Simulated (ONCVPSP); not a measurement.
**Pseudopotential generation for Ga: ONCV, PBEsol**

Do these settings give a usable potential? It is generated, then checked for transferability, scattering, ghosts and hardness.

The numbers are computed with ONCVPSP 4.0.1.1 (patched build) (PBEsol, scalar-relativistic, spin-unpolarised reference atom).

### 1 Starting point

Typed settings, in words:

* element: gallium (Ga, Z = 31)
* type: optimised norm-conserving Vanderbilt (ONCV)
* frozen core: [Ne]
* valence charge: 21
* reference configuration: 3s2 3p6 3d10 4s2 4p1
* partial waves: 3s+4s: rc 1.00 bohr, ncon 4, nbas 7, qcut 13.7 1/bohr, 2 projectors; 3p+4p: rc 1.00 bohr, ncon 4, nbas 7, qcut 13.6 1/bohr, 2 projectors; 3d: rc 0.80 bohr, ncon 3, nbas 8, qcut 20.9 1/bohr, 1 projector
* local potential: polynomial inside 0.60 bohr (lpopt 2, dvloc0 2 Ha)
* core correction: polynomial model core, fcfact 0.75

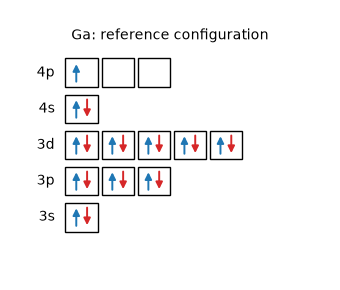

The outer shells as boxes. The arrows follow Hund's rule for the drawing; the calculation itself is spin-unpolarised.

### 2 Generating the potential

Contents of Ga.dat:

```
# ATOM AND REFERENCE CONFIGURATION
# atsym  z   nc   nv     iexc    psfile
  Ga 31.00    3    5  -116133      upf
#
#   n    l    f
    1    0    2.00
    2    0    2.00
    2    1    6.00
    3    0    2.00
    3    1    6.00
    3    2   10.00
    4    0    2.00
    4    1    1.00
#
# PSEUDOPOTENTIAL AND OPTIMIZATION
# lmax
    2
#
#   l,   rc,      ep,       ncon, nbas, qcut
    0    1.00    0.00    4    7   13.70
    1    1.00    0.00    4    7   13.60
    2    0.80    0.00    3    8   20.90
#
# LOCAL POTENTIAL
# lloc, lpopt,  rc(5),   dvloc0
    4    2    0.60    2.00
#
# VANDERBILT-KLEINMAN-BYLANDER PROJECTORs
# l, nproj, debl
    0    2    1.00
    1    2    2.40
    2    1    2.70
#
# MODEL CORE CHARGE
# icmod, fcfact, rcfact
    1    0.75    0.00
#
# LOG DERIVATIVE ANALYSIS
# epsh1, epsh2, depsh
   -7.00    5.00    0.04
#
# OUTPUT GRID
# rlmax, drl
    6.00    0.01
#
# TEST CONFIGURATIONS
# ncnf
    4
# nvcnf
#   n    l    f
    5
    3    0    2.00
    3    1    6.00
    3    2   10.00
    4    0    2.00
    4    1    0.00
#
    5
    3    0    2.00
    3    1    6.00
    3    2   10.00
    4    0    1.00
    4    1    0.00
#
    5
    3    0    2.00
    3    1    6.00
    3    2   10.00
    4    0    0.00
    4    1    0.00
#
    5
    3    0    2.00
    3    1    6.00
    3    2   10.00
    4    0    1.00
    4    1    2.00
#
```

Launch:

```console
oncvpsp.x < Ga.dat > Ga.out
```

What the program wrote to Ga.out (without the consistency checks and plot data):

```text
ONCVPSP  (Optimized Norm-Conservinng Vanderbilt PSeudopotential)
scalar-relativistic version 4.0.1.1, modified

#   n    l    f        energy (Ha)
    1    0    2.00    -3.7561965E+02
    2    0    2.00    -4.6348649E+01
    2    1    6.00    -4.0359209E+01
    3    0    2.00    -5.4307204E+00
    3    1    6.00    -3.6264969E+00
    3    2   10.00    -7.0419174E-01
    4    0    2.00    -3.2937413E-01
    4    1    1.00    -9.4479440E-02

Reference configufation results
  iterations    32
  all-electron total energy (Ha)   -1.94245904D+03

Begin loop to  construct optimized pseudo wave functions
and semi-local pseudopoentials for all angular momenta

Calculating optimized projector #   1

 for l=   0

    Fraction of norm inside rc  0.912277
    Optimizing pswf for qcut=  13.71 a_B^-1,  ecut=  94.00 Ha
    Residual kinetic energy error=  5.01D-07 Ha

    Energy error per electron        Cutoff
         Ha          eV             Ha
         0.01000     0.27211       49.04
         0.00100     0.02721       62.92
         0.00010     0.00272       73.86
         0.00001     0.00027       82.48

Calculating optimized projector #   2

 for l=   0

    Fraction of norm inside rc  0.035675
    Optimizing pswf for qcut=  13.71 a_B^-1,  ecut=  94.00 Ha
    Residual kinetic energy error=  2.60D-07 Ha

    Energy error per electron        Cutoff
         Ha          eV             Ha
         0.01000     0.27211       34.85
         0.00100     0.02721       54.51
         0.00010     0.00272       68.88
         0.00001     0.00027       80.06

Calculating optimized projector #   1

 for l=   1

    Fraction of norm inside rc  0.877231
    Optimizing pswf for qcut=  13.59 a_B^-1,  ecut=  92.29 Ha
    Residual kinetic energy error=  1.69D-07 Ha

    Energy error per electron        Cutoff
         Ha          eV             Ha
         0.01000     0.27211       45.22
         0.00100     0.02721       57.57
         0.00010     0.00272       68.47
         0.00001     0.00027       77.80

Calculating optimized projector #   2

 for l=   1

    Fraction of norm inside rc  0.015843
    Optimizing pswf for qcut=  13.59 a_B^-1,  ecut=  92.29 Ha
    Residual kinetic energy error=  2.04D-08 Ha

    Energy error per electron        Cutoff
         Ha          eV             Ha
         0.01000     0.27211       27.15
         0.00100     0.02721       40.99
         0.00010     0.00272       53.31
         0.00001     0.00027       63.89

Calculating optimized projector #   1

 for l=   2

    Fraction of norm inside rc  0.592577
    Optimizing pswf for qcut=  20.92 a_B^-1,  ecut= 218.74 Ha
    Residual kinetic energy error=  1.93D-07 Ha

    Energy error per electron        Cutoff
         Ha          eV             Ha
         0.01000     0.27211      129.17
         0.00100     0.02721      155.29
         0.00010     0.00272      176.55
         0.00001     0.00027      193.11

Construct Vanderbilt / Kleinmman-Bylander projectors

B matrix Hermiticity error, ll=   0
   1   2    7.7601E-04

  Orthonormal projector coefficients  2.1323E+01  4.0950E+00

B matrix Hermiticity error, ll=   1
   1   2    3.2908E-04

  Orthonormal projector coefficients  4.2684E+00  1.6308E+00

Model core correction analysis
  based on d2Exc/dn_idn_j

d2excae - all-electron derivatives

   -4.337520D-02   -4.025160D-02   -3.048747D-02   -1.476687D-03
   -7.218872D-04
   -4.036210D-02   -3.864137D-02   -2.939850D-02   -1.336530D-03
   -6.878992D-04
   -3.087147D-02   -2.970201D-02   -2.599393D-02   -1.016765D-03
   -5.174976D-04
   -1.698359D-03   -1.578357D-03   -1.248312D-03   -8.720954D-05
   -3.777747D-05
   -7.677953D-04   -7.388758D-04   -5.685655D-04   -3.958071D-05
   -1.891556D-05

d2excps - pseudofunction derivatives with no core correction

   -4.536796D-02   -4.188070D-02   -3.457792D-02   -1.696101D-03
   -8.081146D-04
   -4.199116D-02   -3.996786D-02   -3.327104D-02   -1.462721D-03
   -7.402676D-04
   -3.496190D-02   -3.357444D-02   -2.853917D-02   -1.256666D-03
   -6.318404D-04
   -1.917549D-03   -1.704462D-03   -1.488251D-03   -1.048151D-04
   -4.350318D-05
   -8.540010D-04   -7.912214D-04   -6.829131D-04   -4.530624D-05
   -2.083285D-05

rms 2nd derivative error    1.802914E-03

Polynomial model core charge

d2excps - pseudofunction derivatives with core correction

   -4.053375D-02   -3.910991D-02   -3.240414D-02   -1.335942D-03
   -7.061487D-04
   -3.922024D-02   -3.799256D-02   -3.153169D-02   -1.254923D-03
   -6.679501D-04
   -3.278792D-02   -3.183508D-02   -2.691441D-02   -1.096286D-03
   -5.697573D-04
   -1.557499D-03   -1.496648D-03   -1.327856D-03   -7.833781D-05
   -3.599517D-05
   -7.520263D-04   -7.188998D-04   -6.208259D-04   -3.779814D-05
   -1.823868D-05

rms 2nd derivative error    1.067123E-03

Pseudoatom total energy -259.067172

Diagnostic tests using Vanderbilt-Kleinman-Bylander pseudopotentials
  1 or more projectors used as specified by nproj input data

   l    rcore       rmatch      e in        delta e   norm test  slope test

   0   1.0020346   1.0324586  -5.4307204   0.0000090   1.0002782   1.0002736
   0   1.0020346   1.0324586  -0.3293741   0.0000166   1.0000919   1.0000749

   1   1.0020346   1.0324586  -3.6264969   0.0000067   1.0002410   1.0002683
   1   1.0020346   1.0324586  -0.0944794   0.0000096   1.0001458   1.0001130

   2   0.8030775   0.8274607  -0.7041917  -0.0000087   1.0000035   1.0000056

 Testing for bound ghosts
   n   l    E NL Schr. Eq   E Basis Diag.   E Cutoff

   1   0       -5.430711       -5.430686    188.85
   2   0       -0.329358       -0.040227    188.85

   2   1       -3.626490       -3.626413    222.41
   3   1       -0.094470        0.415725    222.41

   3   2       -0.704200       -0.676252    399.64

 Testing for highly-localized positive-energy ghosts
       l    <radius>/rc     E Basis Diag.   E Cutoff

Test configuration 0

   n   l     f        eae           eps        diff
   1   0  2.0000 -375.61965393
   2   0  2.0000  -46.34864928
   2   1  6.0000  -40.35920948
   3   0  2.0000   -5.43072042   -5.43071145    8.97D-06
   3   1  6.0000   -3.62649692   -3.62649025    6.67D-06
   3   2 10.0000   -0.70419174   -0.70420045   -8.71D-06
   4   0  2.0000   -0.32937413   -0.32935757    1.66D-05
   4   1  1.0000   -0.09447944   -0.09446987    9.58D-06

    Total energies and differences
      AE_ref= -1.94245904D+03  AE_tst= -1.94245904D+03  dif=  0.00D+00
      PS_ref= -2.59067172D+02  PS_tst= -2.59067172D+02  dif= -1.14D-13
      PSP excitation error=  1.14D-13

Test configuration 1

   n   l     f        eae           eps        diff
   1   0  2.0000 -375.92733777
   2   0  2.0000  -46.65355864
   2   1  6.0000  -40.66447422
   3   0  2.0000   -5.73608184   -5.73597724    1.05D-04
   3   1  6.0000   -3.93199529   -3.93189442    1.01D-04
   3   2 10.0000   -1.00907077   -1.00909004   -1.93D-05
   4   0  2.0000   -0.60131681   -0.60128565    3.12D-05

    Total energies and differences
      AE_ref= -1.94245904D+03  AE_tst= -1.94225032D+03  dif=  2.09D-01
      PS_ref= -2.59067172D+02  PS_tst= -2.58858434D+02  dif=  2.09D-01
      PSP excitation error= -1.08D-05

Test configuration 2

   n   l     f        eae           eps        diff
   1   0  2.0000 -376.37605627
   2   0  2.0000  -47.09223196
   2   1  6.0000  -41.10399110
   3   0  2.0000   -6.17882276   -6.17851735    3.05D-04
   3   1  6.0000   -4.37474556   -4.37442797    3.18D-04
   3   2 10.0000   -1.44746884   -1.44762149   -1.53D-04
   4   0  1.0000   -0.95668758   -0.95661511    7.25D-05

    Total energies and differences
      AE_ref= -1.94245904D+03  AE_tst= -1.94147356D+03  dif=  9.85D-01
      PS_ref= -2.59067172D+02  PS_tst= -2.58081646D+02  dif=  9.86D-01
      PSP excitation error= -4.42D-05

Test configuration 3

psatom: WARNING lschvkbb convergence error n,l,iter=   3   1   4
ea(ii),et,emin,emax -1.028534E-01 -1.131387E-01 -1.131387E-01 -1.131387E-01
run_config: WARNING for fully non-local PS atom, stg. 1
 WARNING no output for configuration 4

Test configuration 4

   n   l     f        eae           eps        diff
   1   0  2.0000 -375.69131637
   2   0  2.0000  -46.41694769
   2   1  6.0000  -40.42762918
   3   0  2.0000   -5.50202934   -5.50197423    5.51D-05
   3   1  6.0000   -3.69775397   -3.69770277    5.12D-05
   3   2 10.0000   -0.77342685   -0.77351054   -8.37D-05
   4   0  1.0000   -0.36960342   -0.36958070    2.27D-05
   4   1  2.0000   -0.12327545   -0.12326447    1.10D-05

    Total energies and differences
      AE_ref= -1.94245904D+03  AE_tst= -1.94221829D+03  dif=  2.41D-01
      PS_ref= -2.59067172D+02  PS_tst= -2.58826406D+02  dif=  2.41D-01
      PSP excitation error= -1.30D-05
```

Wall time 5 s (1 thread of Neoverse-N1, shared host).

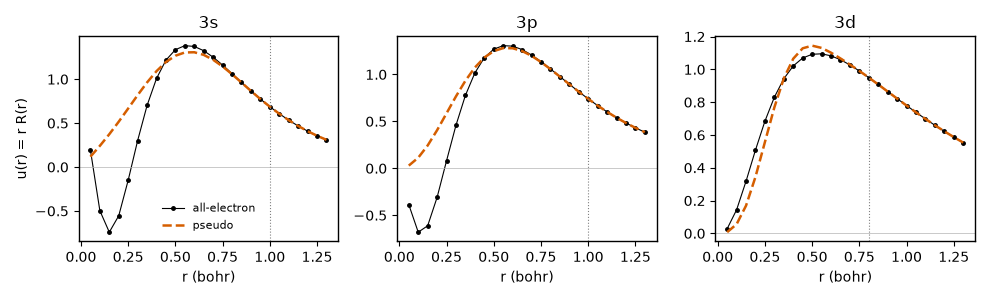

Bound waves of the atom and their pseudo partners (3s, 3p, 3d), with the matching radii dotted. The curves join 26 sampled radii, too few to resolve the innermost nodes.

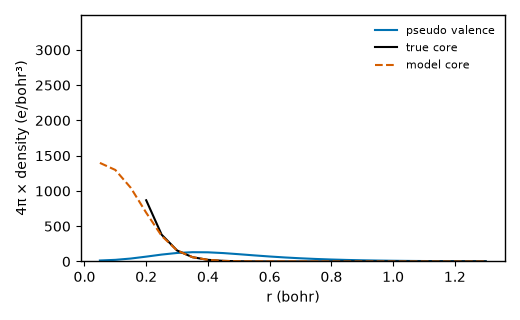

Valence density, true core and model core. The true core is left out near the nucleus, where the program caps it.

### 3 Transferability, from the output's test configurations

1 test gave no usable energy difference (3s2 3p6 3d10 4s0 4p0).

Energies count from the reference configuration 3s2 3p6 3d10 4s2 4p1; the error is all-electron less pseudo.

| valence configuration | charge | ΔE all-electron (eV) | error AE − PS (meV) |
| --- | --- | --- | --- |
| 3s2 3p6 3d10 4s2 4p0 | +1 | 5.680 | -0.3 |
| 3s2 3p6 3d10 4s1 4p0 | +2 | 26.816 | -1.2 |
| 3s2 3p6 3d10 4s1 4p2 | 0 | 6.551 | -0.4 |

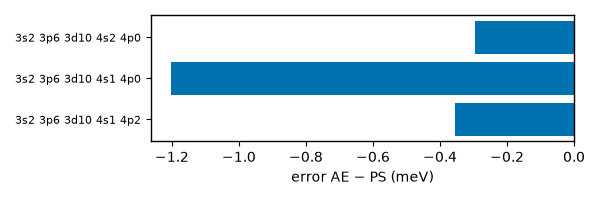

Error of the potential in each test configuration.

### 4 Scattering by logarithmic derivatives

Taken from the files of the generation run. The phase is arctan(r·R′/R) of the radial function R, unwrapped, with energies in Ha. A pole is an energy at which the radial function vanishes at the test radius. The pseudo phase is shifted by a multiple of π to meet the all-electron one at the reference energy. Levels narrower than the energy grid can be missing from the poles. The last column is the largest difference on the grid between −0.5 and +0.5 Ha.

| channel | radius (bohr) | reference (Ha) | poles AE | poles PS | window around the reference with phases within 0.05 rad (Ha) | largest difference near zero (rad) |
| --- | --- | --- | --- | --- | --- | --- |
| s | 1.01 | -0.33 | -3.95 | -3.95 | the whole range | 0.000 |
| p | 1.01 | -0.09 | -1.99 | -1.99 | the whole range | 0.000 |
| d | 0.81 | -0.70 | 3.15 | 3.26 | the whole range | 0.001 |

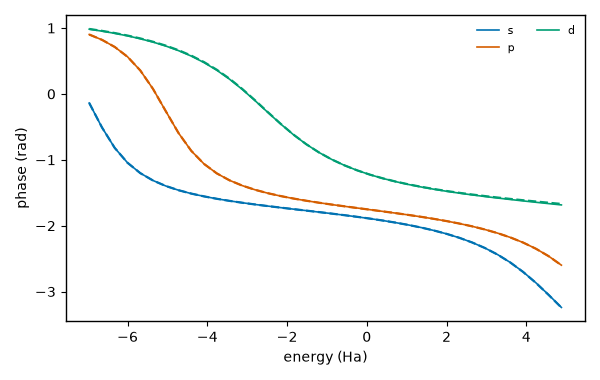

All-electron (solid) and pseudo (dashed) phases against energy.

### 5 Convergence and ghost test

From the same output: the cutoffs (Ha) at which the residual kinetic energy of the hardest occupied pseudo-wave falls to 1 and 0.1 mHa per electron are 155 Ha and 177 Ha.

The program's own ghost test: no bound ghost flagged; no localised positive-energy state flagged.

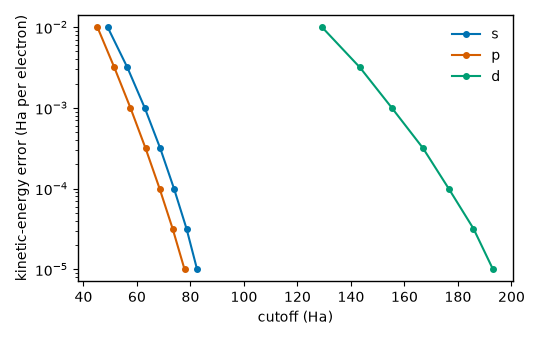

Convergence profile of the first projector's wave in each channel.

### 6 What came out

| quantity | value |
| --- | --- |
| cutoffs for 1 and 0.1 mHa per electron, occupied waves | 155 Ha and 177 Ha |
| bound ghosts | none found |
| GHOST(+) flags | none at low energy |
| largest test error (AE − PS) | -1.2 meV, for 3s2 3p6 3d10 4s1 4p0 (1 test unsolved) |
| largest phase difference near zero energy, channels read | 0.001 rad |
| rms error of d²Exc/dn², without and with the model core | 1.80 and 1.07 mHa |

**Reading.** By total energies transferability is very good where solved: the largest error is 1.2 meV on 26.8 eV, for 3s2 3p6 3d10 4s1 4p0. Of the tests 1 gave no usable energy difference, which is a warning in itself. By its cutoff, 155 Ha for the looser tolerance, it is very hard. At the looser tolerance the 3d wave is the slowest; 3s needs 63 Ha. No bound ghost shows below the valence levels. Near zero energy the phases of the channels with partial waves agree within 0.001 rad.
